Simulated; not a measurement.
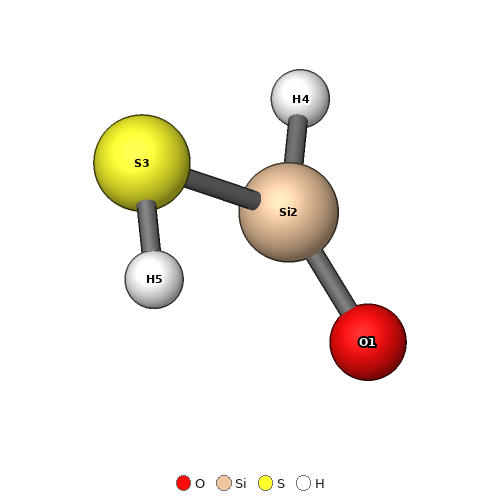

The system is H₂OSSi (SMILES O=[SiH]S) with the probe Cl-; the picture shows it without the atoms that are moved over the map. The probe is moved over a plane parallel to the molecule's main plane, 2.70 Å above it. Coordinates scanned: (1) x of the probe's Cl atom; (2) y of the probe's Cl atom. Nothing is relaxed (molecule and probe rigid). Grid: 11 × 13 points. Energies: kJ/mol, counted from the lowest grid point. Computed with RKS B3LYP-D4/def2-SVPD.

Range: x of the probe's Cl atom from −2.90 to 2.90 Å; y of the probe's Cl atom from −3.48 to 3.48 Å.

**What will the energy surface look like?**

The lowest grid point is at x of the probe's Cl atom = 0.00 Å, y of the probe's Cl atom = 1.16 Å [nearest 1 Si at 2.78 Å and 1 H at 2.83 Å]. There is a further well near x of the probe's Cl atom = −2.32 Å, y of the probe's Cl atom = −2.32 Å [nearest 1 H at 2.98 Å] (78 kJ/mol above the lowest at that grid point). The highest grid point, x of the probe's Cl atom = 2.90 Å, y of the probe's Cl atom = −1.16 Å [nearest 1 O at 3.15 Å], lies 151 kJ/mol above the lowest. On the interpolated surface the easiest way out of the lowest well to the well at x of the probe's Cl atom = −2.32 Å, y of the probe's Cl atom = −2.32 Å [nearest 1 H at 2.98 Å] passes a barrier of about 85 kJ/mol. Fitted over the points near the minimum, the curvatures are about 0.67 and 0.95 eV/Å² along the soft and the stiff direction.

```tsv
y of the probe's Cl atom ↓, x of the probe's Cl atom →	−2.90	−2.32	−1.74	−1.16	−0.58	0.00	0.58	1.16	1.74	2.32	2.90
3.48	88	82	76	70	67	67	71	78	88	99	108
2.90	83	75	66	58	52	52	57	67	81	95	107
2.32	79	69	58	46	36	34	40	54	73	92	108
1.74	78	69	56	38	21	14	21	42	69	94	112
1.16	83	80	70	45	15	0	10	40	74	102	120
0.58	91	100	97	69	28	5	18	55	93	117	131
0.00	96	112	120	96	54	30	45	83	117	135	142
−0.58	92	108	118	105	76	60	75	108	134	145	149
−1.16	84	93	101	97	84	80	95	119	139	148	151
−1.74	80	82	85	86	85	90	104	123	138	147	151
−2.32	80	78	79	81	86	95	109	124	136	144	149
−2.90	84	82	82	84	91	101	113	125	135	142	146
−3.48	90	88	89	92	98	106	116	126	134	139	143
```

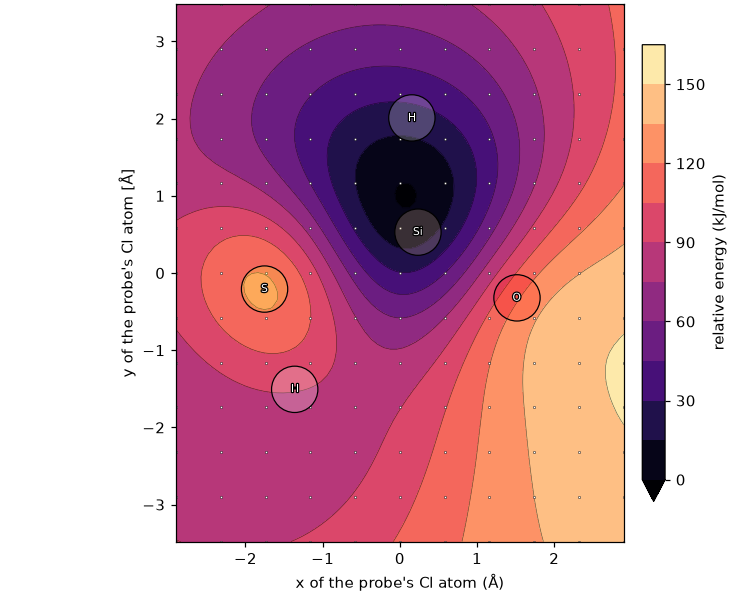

In the figure: filled contours, dots at the grid points, labelled circles for the molecule's atoms, projected on the plane. Between grid points the surface is interpolated.

Each point was launched as `dft run input.yaml --threads 1 --pin off --max-ram 2560MiB --backend cpu --events-out ev --progress --plain --runs-dir out`. The whole map (143 points run) took 13 min on 1 thread of Arm Neoverse V1, with other jobs on the host.
